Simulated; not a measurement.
# Band-structure calculation, with input and output: Sr2Si2CN2

The run: band-structure calculation of Sr2Si2CN2 (C2/m, 7 atoms in the cell). Method and program: DFT with LDA, PAW plane waves, no spin polarisation.

The structure is a generated one, with these elements put on the sites of a known structure type; it need not be a known phase. Figures and captions count atoms from 1; the log counts them from 0 in places.

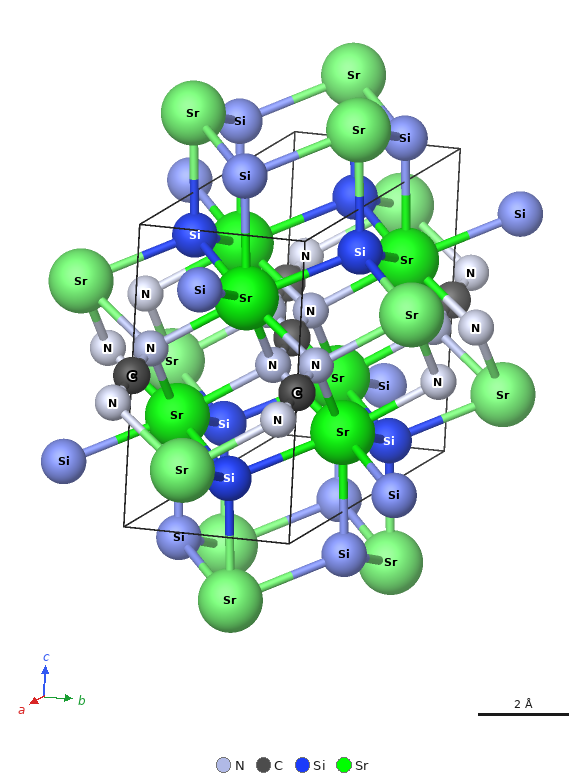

Fig. 1: The input geometry (ball-and-stick view of the cell 2 times as large as that of the calculation, set on its symmetry axes, seen slightly off an axis; neighbours outside the cell are drawn fainter).

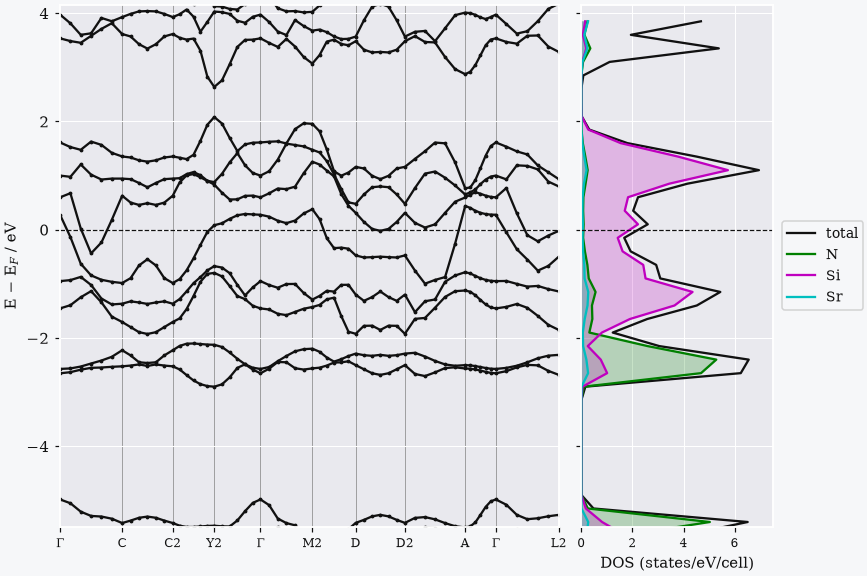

Fig. 2: Band structure along Γ–C–C2–Y2–Γ–M2–D–D2–A–Γ–L2 and density of states (projected on Löwdin-orthogonalised atomic shells), with energies from the Fermi level. Bands cross the Fermi level: a metal at this level of theory.

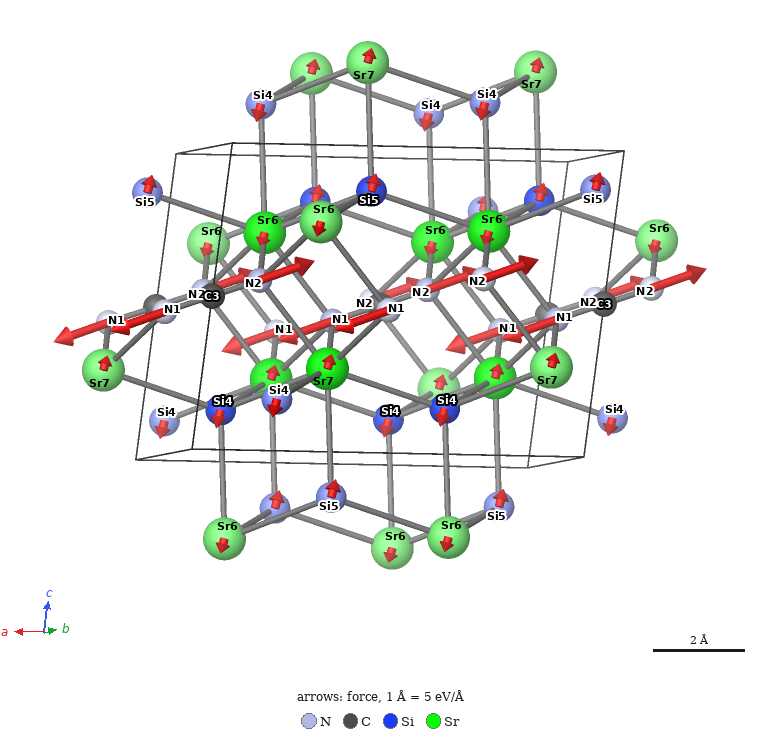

Fig. 3: Forces on the atoms as red arrows (ball-and-stick view of the cell 2 times as large as that of the calculation, set on its symmetry axes, seen at an oblique angle; neighbours outside the cell are drawn fainter; atoms are numbered from 1 in the order of the input). The largest act on N1, N2 (6.79 eV/Å); Si4, Si5 (2.09 eV/Å). The geometry is not a stationary point of this energy.

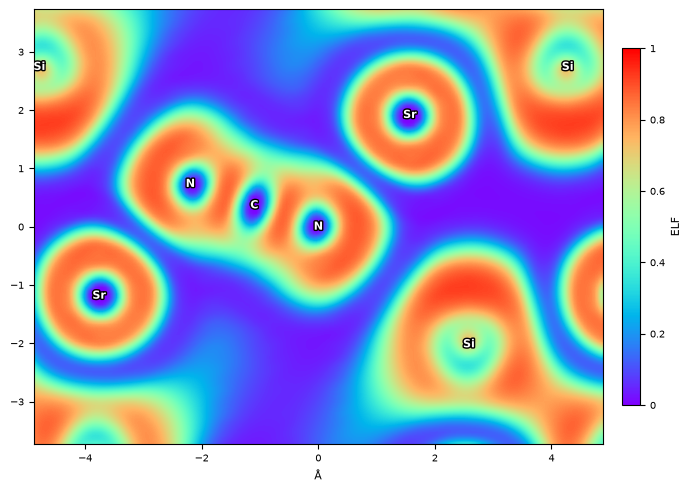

Fig. 4: Electron localisation function on the (010) plane of the conventional cell. Atoms in the plane: N, C, Si and Sr. C–N (1.16 Å): the ELF peaks at about 0.85 between the atoms (inside overlapping PAW spheres, so only a guide) (a multiple bond by its length, whose ELF region spreads away from the axis). Sr–N (2.48 Å): the ELF peaks at about 0.85 in the valence shell of N, 0.7 Å from its nucleus, and drops to about 0.15 between the two atoms (no shared pair; the contact is polar). Sr–Si (2.84 Å): the ELF peaks at about 0.80 in the valence shell of Si, 0.9 Å from its nucleus, and drops to about 0.15 between the two atoms (a polar contact without a shared pair, in a metal). The strong features right at Sr lie inside the PAW spheres (semicore, d or f shells) and say nothing about bonding. Core electrons are frozen (PAW), so the fields are smoothed inside the atomic spheres.

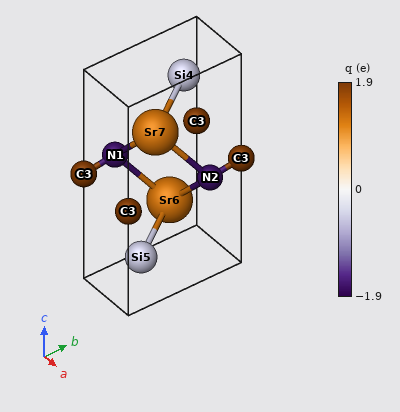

Fig. 5: Bader charges, as the colour of each atom (ball-and-stick view of the cell of the calculation, seen slightly off an axis; atoms are numbered from 1 in the order of the input). By element: N −1.68, C +1.84, Si −0.49 and Sr +1.25 e.

These pictures come from the run below.

The input
```yaml
crystal:
  lattice:
    - [0.0, 4.003043, 0.0]
    - [4.530827, -2.001521, 0.0]
    - [0.931168, 0.0, -6.763445]
  atoms:
    - { symbol: "N", position: [0.1156, 0.2312, 0.5542] }
    - { symbol: "N", position: [0.8844, 0.7688, 0.4458] }
    - { symbol: C, position: [0.0, 0.0, 0.5] }
    - { symbol: Si, position: [0.37041, 0.74082, 0.85173] }
    - { symbol: Si, position: [0.62959, 0.25918, 0.14827] }
    - { symbol: Sr, position: [0.31766, 0.63532, 0.27079] }
    - { symbol: Sr, position: [0.68234, 0.36468, 0.72921] }
  symmetry: { tolerance: 0.0003 }
kpoints:
  mp_grid: { grid: [7, 7, 4], shift: [0, 0, 0] }
  band_path:
    path:
      - [0.0, 0.0, 0.0]
      - [0.59942383, -0.29971192, 0.0]
      - [0.40057617, -0.70028808, 0.0]
      - [0.0, -0.5, 0.0]
      - [0.0, 0.0, 0.0]
      - [0.0, -0.5, -0.5]
      - [0.41857462, -0.70928731, -0.5]
      - [0.58142538, -0.29071269, -0.5]
      - [0.0, 0.0, -0.5]
      - [0.0, 0.0, 0.0]
      - [0.5, -0.5, -0.5]
    npoints: 6
magnetization:
  spin_polarized: false
scf:
  occupations: { method: fermi_dirac }
  lower_state_search: "off"
  max_iter: 200
hamiltonian:
  pseudopotentials: { kind: paw }
  xc: lda
basis:
  ecutwfc: 420
  fft_grid_basis: typed
output:
  forces: true
  stress: true
  eigenvalues: true
  bader: true
  populations: true
  elf: true
  write_potential: true
  volumetric_format: npy
  dos:
    e_range: [-12, 8]
    de: 0.05
    projected: { site_lists: { C: [C], "N": ["N"], Si: [Si], Sr: [Sr] } }
  write_density: true
checkpoint:
  read: saved_state
```

Launched with:
```bash
dft run input.yaml --threads 1 --pin off --max-ram 2560MiB --backend cpu --events-out ev --progress --plain --runs-dir out
```

The program's output
```
Engine: dft, x86_64-unknown-linux-gnu
Pseudopotentials: kind: paw
Pseudopotential: N, paw, valence charge 5, recommended cutoff 420 eV (normal), N.paw
Pseudopotential: C, paw, valence charge 4, recommended cutoff 420 eV (normal), C.paw
Pseudopotential: Si, paw, valence charge 4, recommended cutoff 420 eV (normal), Si.paw
Pseudopotential: Sr, paw, valence charge 10, recommended cutoff 420 eV (normal), Sr.paw
Functional definition: SPW92
  exchange = slater_x
  correlation = pw_c
Crystal: 7 atoms, lattice volume = 122.669 Å³
Basis set: ecut = 420 eV, 2409 PW (Γ)
Bands: 28, of which v1, the nominal top of the filled ones, is band 21 counted from 1 (20 counted from 0)
Symmetry: 4 space group operations
Space group: C2/m (ITA 12), of the structure as read, at distance tolerance 1.5e-3 Å
k-points: 60 of 196
Non-local potential: N, projectors of the file, l = 0: 2, l = 1: 2, l = 2: 1
Non-local potential: C, projectors of the file, l = 0: 2, l = 1: 2, l = 2: 1
Non-local potential: Si, projectors of the file, l = 0: 2, l = 1: 2, l = 2: 2
Non-local potential: Sr, projectors of the file, l = 0: 3, l = 1: 2, l = 2: 2
PAW form: soft (Blöchl's): semilocal exchange-correlation on the pseudo side does not see the compensation charge
PAW frozen core: N, regenerated for the run's functional, and the local potential with it (the file was generated under x = pbe(κ = 0.804, μ = 0.2195149727645171), c = pbe(β = 0.06672455060314922))
PAW frozen core: C, regenerated for the run's functional, and the local potential with it (the file was generated under x = pbe(κ = 0.804, μ = 0.2195149727645171), c = pbe(β = 0.06672455060314922))
PAW frozen core: Si, regenerated for the run's functional, and the local potential with it (the file was generated under x = pbe(κ = 0.804, μ = 0.2195149727645171), c = pbe(β = 0.06672455060314922))
PAW frozen core: Sr, regenerated for the run's functional, and the local potential with it (the file was generated under x = pbe(κ = 0.804, μ = 0.2195149727645171), c = pbe(β = 0.06672455060314922))
PAW one-centre angular grid: N, 110 points (default); XC on 64 Gauss nodes
PAW one-centre angular grid: C, 110 points (default); XC on 64 Gauss nodes
PAW one-centre angular grid: Si, 110 points (default); XC on 64 Gauss nodes
PAW one-centre angular grid: Sr, 110 points (default); XC on 64 Gauss nodes
Initial density: read from a saved state, or passed on in memory by an earlier SCF of this step, an earlier step, the calling program or the single point that the run made first
Initial wavefunctions: pseudopotential atomic-orbital guess
Functional: x = slater, c = lda
iter 1 solved again at ethr=2.68e-6 eV; its pass at ethr=3.10e-3 eV (dr2=1.13e-3 eV) is discarded
SCF iter   1: F=—  HF=-9095.395824 eV  |F-HF|=—  |Δ(HF+E_count)|=         —  Δρ=8.77e-4  dr2=1.31e-3  ethr=2.68e-6  ⟨swp⟩=3.0  Hψ=14644  notcnv=0
preconditioner: auto → Kerker (q_TF=auto, 2.282 Å⁻¹)  [metal: Δε(μ)=0.039 eV  Ē_g=12.362 eV  σ=0.100 eV  W_gap=0.10  n_scr=24 (ndim 8)  ℏωp=20.7 eV  f_vac=0.000  D(μ)=1.76/eV (n_scr^D=6)]
SCF iter   2: F=—  HF=-9095.395761 eV  |F-HF|=—  |Δ(HF+E_count)|=   6.30e-5  Δρ=4.89e-4  dr2=6.07e-4  ethr=2.68e-6  ⟨swp⟩=1.0  Hψ=1680  notcnv=0
SCF iter   3: F=—  HF=-9095.395654 eV  |F-HF|=—  |Δ(HF+E_count)|=   1.07e-4  Δρ=1.08e-4  dr2=5.42e-5  ethr=1.44e-6  ⟨swp⟩=2.0  Hψ=1860  notcnv=0
SCF iter   4: F=—  HF=-9095.395641 eV  |F-HF|=—  |Δ(HF+E_count)|=   1.31e-5  Δρ=7.51e-5  dr2=8.63e-6  ethr=1.29e-7  ⟨swp⟩=2.0  Hψ=2332  notcnv=0
SCF iter   5: F=—  HF=-9095.395639 eV  |F-HF|=—  |Δ(HF+E_count)|=   2.23e-6  Δρ=2.05e-5  dr2=8.60e-7  ethr=2.06e-8  ⟨swp⟩=2.0  Hψ=2806  notcnv=0
SCF iter   6: F=-9095.395639 eV  HF=-9095.395639 eV  |F-HF|=4.14e-8  |Δ(HF+E_count)|=   7.05e-8  Δρ=5.74e-6  dr2=9.08e-8  ethr=2.38e-10  ⟨swp⟩=10.5  Hψ=14412  notcnv=0
SCF 1 converged in 6 iterations: F = -9095.395639 eV  dr2 = 9.08e-8
  greatest PAW one-centre occupation: 0.987 electrons in one spin orbital (limit 2), on the Sr atom at site 6 (counted from 0), in its partial waves of l = 0
NSCF: frozen V_eff on 61 k-points
SCF converged after 6 iterations
Free energy (F): -9095.395639 eV
Harris-Foulkes:  -9095.395639 eV  (|F-HF|=4.14e-8)
Internal energy: -9095.335757 eV  (E = F + TS)
E sigma→0 (E₀):  -9095.365698 eV
Entropy (-TS):   -0.059882 eV (-8.555 meV/atom)
Fermi energy:    7.669023 eV
--- Per-component energies (eV) ---
  E_band       = -174.497864
  E_kinetic    = 941.034174
  E_local      = -2364.970134  (includes V_loc(G=0)·N_el)
  E_nonlocal   = 598.197049
  E_hartree    = 712.963492
  E_xc         = -622.486931
  E_vxc        = -632.821661  (∫ρ·V_xc dr)
  E_paw        = -6495.893077  (= ΣΔE_a)
  E_vpaw       = -141.871525  (= ΣTr[D̂ρ^β])
  E_aug_tail   = 0.000222  (compensation charges beyond the density's cutoff)
  E_ewald      = -1865.160405
  E_core_change = 0.979853  (= ΣΔE_core)
  E_smearing   = -0.059882  (= −TS)
  E_closure    = -0.000000  (closes the sum)
  Σ components = -9095.395639   (vs F -9095.395639, Δ=0.00e0)
--- Forces (eV/Å), atoms counted from 1 ---
  atom   1  N      6.39287196     0.00000034    -2.28528761
  atom   2  N     -6.39287196    -0.00000034     2.28528761
  atom   3  C      0.00000000     0.00000000     0.00000000
  atom   4  Si     0.52962244     0.00000001    -2.02031471
  atom   5  Si    -0.52962244    -0.00000001     2.02031471
  atom   6  Sr     0.47221231     0.00000001    -1.64581506
  atom   7  Sr    -0.47221231    -0.00000001     1.64581506
  max |Σ_I F_I| component: 0.00e0 eV/Å
--- Stress (GPa, compression-positive) ---
       31.710533       0.000001      -6.948425
        0.000001       8.064582      -0.000000
       -6.948427      -0.000000      13.511926
  P = ⅓ Tr σ = 17.7623 GPa (177.623 kbar)
--- Band table (eV; the first three rows and the last of 60) ---
  k-point 0: bands = ["-26.1967", "-26.1530", "-12.0189", "-10.1785", "-8.6218", "-8.5278", "-8.4063", "-8.2901", "-8.2833", "-8.1551", "-0.4326", "0.0108", "1.1713", "1.3766", "2.0625", "2.6861", "5.0163", "5.0966", "6.2146", "6.7192", "7.9451", "8.2668", "8.6686", "9.2811", "11.2045", "11.6428", "12.2038", "12.4281"]
  k-point 1: bands = ["-26.1938", "-26.1559", "-12.0183", "-10.1808", "-8.6037", "-8.4979", "-8.3999", "-8.3175", "-8.2967", "-8.1726", "-0.6086", "0.4261", "1.1660", "1.3442", "2.0110", "2.4020", "5.0666", "5.1317", "6.3707", "6.7719", "7.9808", "8.3327", "8.5119", "8.8077", "10.8917", "11.5915", "12.3836", "12.8111"]
  k-point 2: bands = ["-26.1904", "-26.1594", "-12.0177", "-10.1832", "-8.5841", "-8.4438", "-8.3926", "-8.3767", "-8.3042", "-8.1907", "-0.6958", "0.8204", "1.1607", "1.5448", "1.6136", "2.1684", "5.1054", "5.1672", "6.5458", "6.8836", "8.1080", "8.2640", "8.3204", "8.4345", "10.5424", "11.6803", "12.6647", "13.1452"]
  k-point 59: bands = ["-26.1602", "-26.1503", "-12.0242", "-10.3530", "-8.6292", "-8.6143", "-8.4891", "-8.4869", "-8.3854", "-8.1119", "0.1582", "0.8124", "1.2585", "1.5825", "1.8826", "2.3791", "5.1001", "5.2701", "6.2525", "6.3405", "6.7370", "7.4945", "8.6375", "9.0195", "11.4198", "11.5511", "12.3944", "13.1370"]
--- Löwdin populations: 7 sites ---
  site symbol       q [e]
     0      N      5.7692
     1      N      5.7692
     2      C      3.7594
     3     Si      4.7022
     4     Si      4.7022
     5     Sr      8.2969
     6     Sr      8.2969
  spilling = 0.016757 (of n_electrons = 42.000000)
--- Bader charges: 7 sites ---
  site symbol  charge [e]  shift [e]
     0      N     -1.6823     0.0082
     1      N     -1.6823     0.0082
     2      C      1.8415     0.0160
     3     Si     -0.4910     0.0000
     4     Si     -0.4910     0.0000
     5     Sr      1.2526     0.0002
     6     Sr      1.2526     0.0002
  estimated error of the sums over rays = 6.6e-4 e
```

Key numbers

```json
{"quantity": "outcome", "value": "converged"}
{"quantity": "space group (tolerance 0.01 Å)", "value": "C2/m (12)"}
{"quantity": "electrons treated", "value": "42"}
{"quantity": "free energy", "value": "−9095.3956 eV"}
{"quantity": "Fermi energy", "value": "7.669 eV"}
{"quantity": "pressure", "value": "17.76 GPa"}
{"quantity": "electronic character", "value": "metal"}
{"quantity": "largest force (length of the vector)", "value": "6.789 eV/Å"}
{"quantity": "hardware", "value": "1 thread of an x86-64 CPU, shared host"}
{"quantity": "wall time", "value": "69 s"}
{"quantity": "peak memory", "value": "0.51 GiB"}
```
